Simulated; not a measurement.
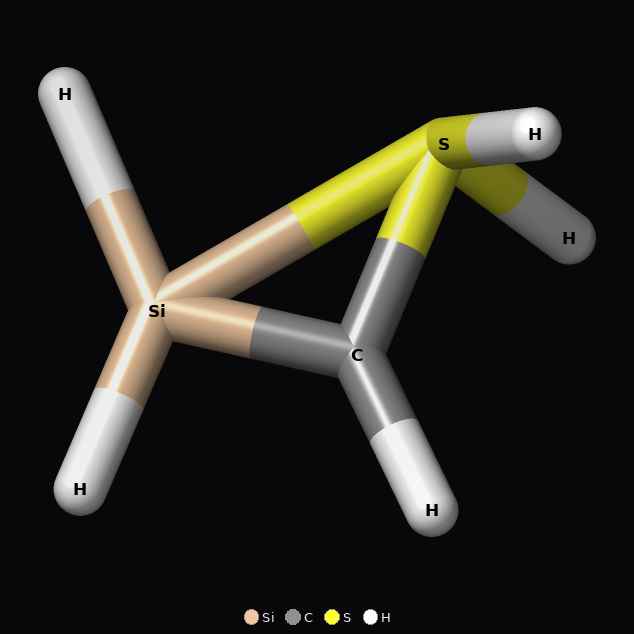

The picture shows the input geometry.

The calculation was set up as follows.

```yaml
crystal:
  periodic: [false, false, false]
  atoms:
    - {symbol: Si, position_ang: [-0.596295, 0.623454, -0.700703]}
    - {symbol: C, position_ang: [0.136015, 0.334011, 0.358341]}
    - {symbol: S, position_ang: [0.323259, -1.119445, 0.053169]}
    - {symbol: H, position_ang: [-1.046209, -0.374185, -1.842808]}
    - {symbol: H, position_ang: [-0.766065, 1.863010, -0.455877]}
    - {symbol: H, position_ang: [0.489820, 1.024161, 1.216805]}
    - {symbol: H, position_ang: [1.612225, -0.946744, 0.138337]}
    - {symbol: H, position_ang: [-0.152750, -1.404261, 1.232736]}
basis:
  gaussian: {orbitals: def2-SVP}
total_charge: 1
hamiltonian: {xc: pbe, dispersion: d4}
relax: {f_tol: 0.03, max_steps: 250}
```

Command:

```sh
dft run in.yaml --threads 2 --pin off --events-out ev --progress --plain --max-ram 4352MiB
```

Output (its end):

```
849 factors; their error is unknown
mean field -19805.02961258 eV, -727.8214139311 hartree, gradient 1.2e-5 eV, S^2 0.000000; 1 other end points of the search recorded, 0 dependent functions left out
the calculation of the forces begins
reference -19805.02964652 eV, -727.8214151783 hartree; 20, 20 occupied and 55, 55 virtual orbitals, 849 factors
Total energy: -19805.17481207 eV, -727.8267499138 hartree
Atom 0 at    -0.844132     0.972882    -0.953852 Å, force     0.002785     0.027492     0.013783 eV/Å
Atom 1 at     0.125931     0.291976     0.329700 Å, force     0.014724    -0.017397     0.005799 eV/Å
Atom 2 at     0.552573    -1.398182     0.298860 Å, force    -0.005515    -0.021454     0.013864 eV/Å
Atom 3 at    -1.323335     0.110251    -2.070544 Å, force     0.011323     0.001396     0.001898 eV/Å
Atom 4 at    -1.173115     2.422790    -0.898588 Å, force    -0.010536    -0.012519    -0.003910 eV/Å
Atom 5 at     0.493490     0.888452     1.181646 Å, force    -0.001761     0.008057    -0.019640 eV/Å
Atom 6 at     1.912425    -1.427409     0.545653 Å, force    -0.012974     0.012376    -0.003406 eV/Å
Atom 7 at     0.256164    -1.860759     1.567127 Å, force     0.001956     0.002048    -0.008387 eV/Å
Dipole moment:     0.167168    -0.170516     0.197764 e Å
```

Timing: the run behind this (8 atoms in its input) took 11 s of wall time on 2 threads of Arm Neoverse V1. The host was shared, so the time is rough. The program was a development build.
